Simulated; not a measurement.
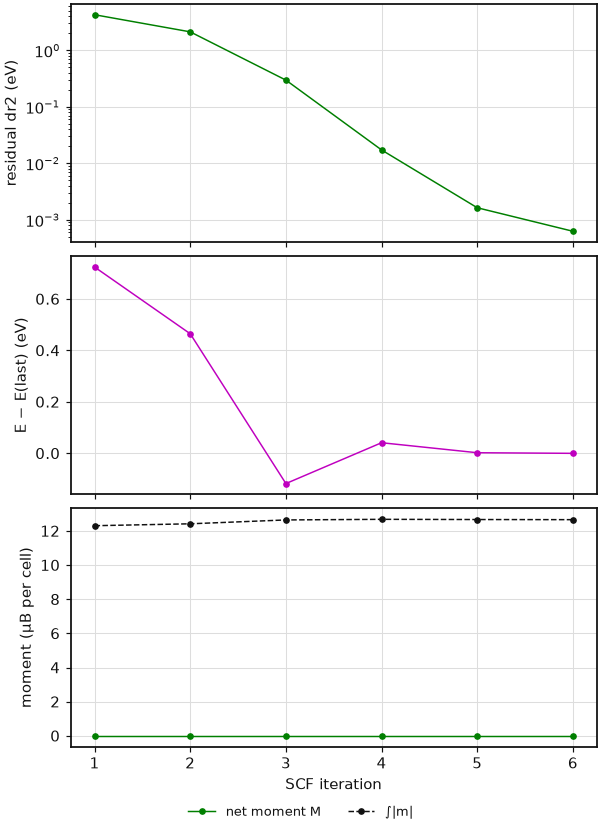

The plot shows the SCF iterations of a calculation: density residual dr2, Harris–Foulkes energy less its last value, magnetic moments. dr2 is the charge part; the magnetisation has a residual of its own.

TbSe (4 atoms in the cell), run with an electronic-structure code.

```
crystal:
  lattice:
    - [0.0, 2.8997121551, 2.8997121551]
    - [2.8997121551, 0.0, 2.8997121551]
    - [5.7994243102, 5.7994243102, 0.0]
  atoms:
    - { symbol: Tb, position: [0.5, 0.5, 0.25], spin: 6.0 }
    - { symbol: Se, position: [0.0, 0.0, 0.0] }
    - { symbol: Tb, position: [0.5, 0.5, 0.75], spin: -6.0 }
    - { symbol: Se, position: [0.0, 0.0, 0.5] }
basis:
  ecutwfc: 420
  ecutrho_ratio: 4
kpoints:
  mp_grid: { grid: [8, 7, 5] }
hamiltonian:
  xc: pbe
  hubbard: { sites: [{ species: Tb, l: f, u_eff: 6.0 }] }
scf:
  occupations: { method: gaussian, width: 0.05 }
  max_iter: 60
output:
  forces: true
  stress: true
magnetization:
  spin_polarized: true
```

Run as:
```bash
dft run input.yaml --threads 2 --pin off --max-ram 2662MiB --backend cpu --events-out ev --progress --plain --runs-dir out
```

> Did the calculation converge?

It did not finish: the time limit cut it off after 6 iterations. The residual is still falling at the last step (down to 6 × 10⁻⁴). From the first spectrum the program read the system as a metal and chose the Kerker preconditioner.

> How do the moments develop?

The net moment stays at 0.00 μB per cell, though in an unconverged run this needn't be final.

> What lies behind the failure?

The input holds a fault, a mesh that breaks the symmetry: kpoints.mp_grid.grid set to [8, 7, 5] (from [8, 8, 4]). The plot doesn't show it to be the cause; the time allowed was short.

Timing: the run behind this (4 atoms in its input) was stopped at its time limit after 1.9 min of wall time on 2 threads of Arm Neoverse V1, with a peak memory of 1.1 GiB. The host was shared with other jobs. The program was a development build.
